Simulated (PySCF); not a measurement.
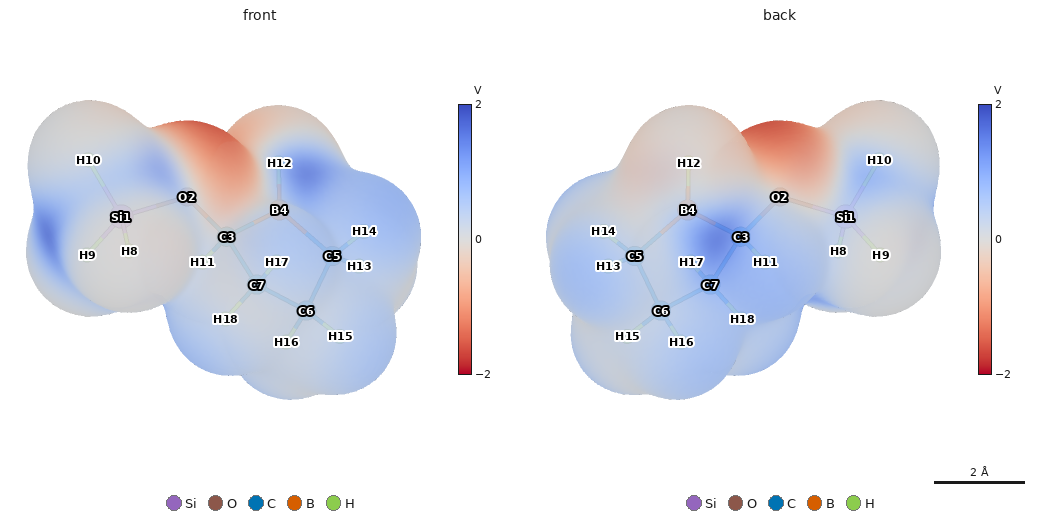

Figure 1: C₄H₁₁BOSi. The molecular electrostatic potential painted on the density surface at 0.002 e/bohr³, seen from the front and from behind; the colour scale runs from red (negative) to blue (positive).

Geometry: PBE0-D3(BJ)/def2-SVP.

The calculation used PySCF 2.14.0, PBE0/pcSseg-1, SCF density, gas phase, non-relativistic.

```xyz
18

Si    3.0246    0.1428   -0.1963
O     1.5424    0.7685    0.2304
C     0.3463    0.0350    0.2544
B    -0.9030    0.6568    0.9774
C    -2.1583    0.1269    0.2121
C    -1.6163   -0.9043   -0.7912
C    -0.1938   -0.4386   -1.1037
H     3.1365   -0.0919   -1.6701
H     3.2504   -1.1620    0.5060
H     4.0469    1.1396    0.2218
H     0.4693   -0.8931    0.8788
H    -0.8759    1.4029    1.9258
H    -3.0448   -0.1778    0.7883
H    -2.4722    1.0443   -0.3372
H    -2.2351   -1.0154   -1.6950
H    -1.5807   -1.8990   -0.3132
H    -0.2130    0.4251   -1.7921
H     0.4237   -1.2178   -1.5803
```

**Describe the electrostatic potential map.**

The most negative region (about −1.5 V) lies over O2, the most positive (about +1.4 V) over Si1 and B4. O2 is a likely acceptor of a hydrogen bond.

The PBE0/pcSseg-1 NMR shielding run behind this (18 atoms in its input) needed 27 s on one thread of Arm Neoverse V2, with a peak memory of 1 GiB. The host was shared with other jobs, which can slow a run.
